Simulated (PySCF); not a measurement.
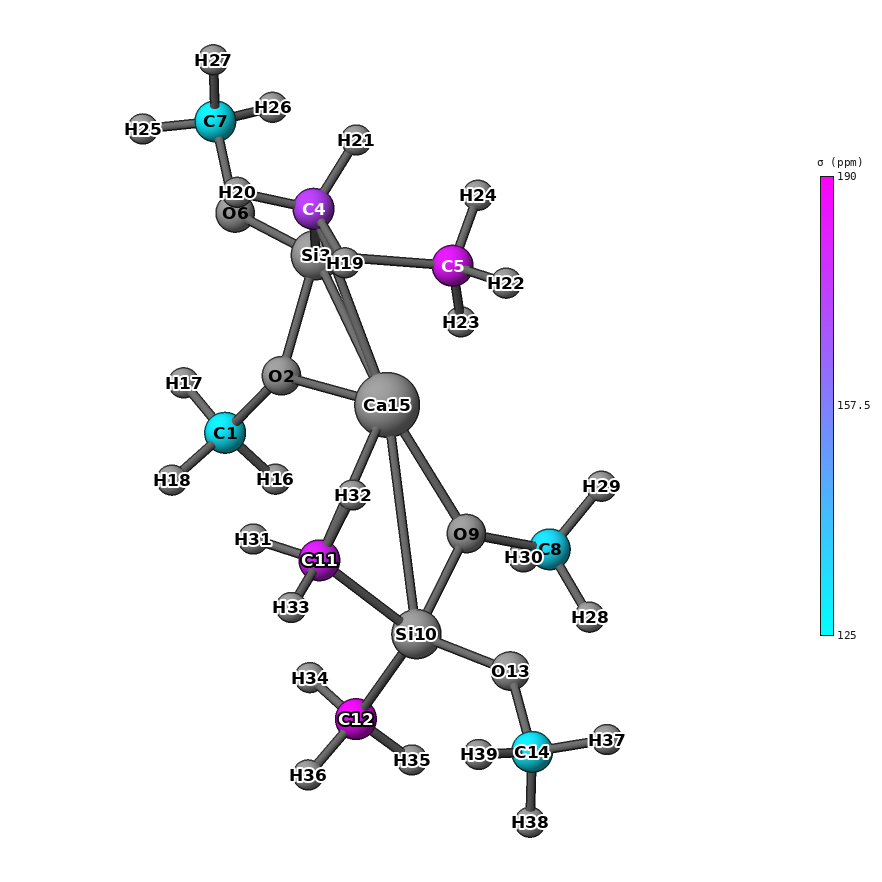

Atoms are coloured by their isotropic NMR shieldings (C only, the others grey). The species has charge +2 and is a spin singlet. The geometry was computed by an optimisation with GFN2-xTB. No frequency run is at hand to confirm it as a minimum. Level of theory: GIAO PBE0/pcSseg-1 NMR shielding, non-relativistic, gas phase (PySCF 2.14.0).

List the isotropic NMR shieldings of the C atoms.

| atom | σ (ppm) |
| --- | --- |
| C1 | 129.9 |
| C4 | 173.0 |
| C5 | 182.9 |
| C7 | 129.1 |
| C8 | 132.4 |
| C11 | 181.1 |
| C12 | 186.5 |
| C14 | 130.2 |

The geometry is semi-empirical. Around Ca, Si such bond lengths and angles can be off by a tenth of an ångström or more and by several degrees, and values that hang on the shape move with them.

Run time: the PBE0/pcSseg-1 NMR shielding run behind this (39 atoms in its input) took 71 s (wall time) on 2 threads of Arm Neoverse N1, with a peak memory of 1.5 GiB. The host was shared with other jobs, which can slow a run.
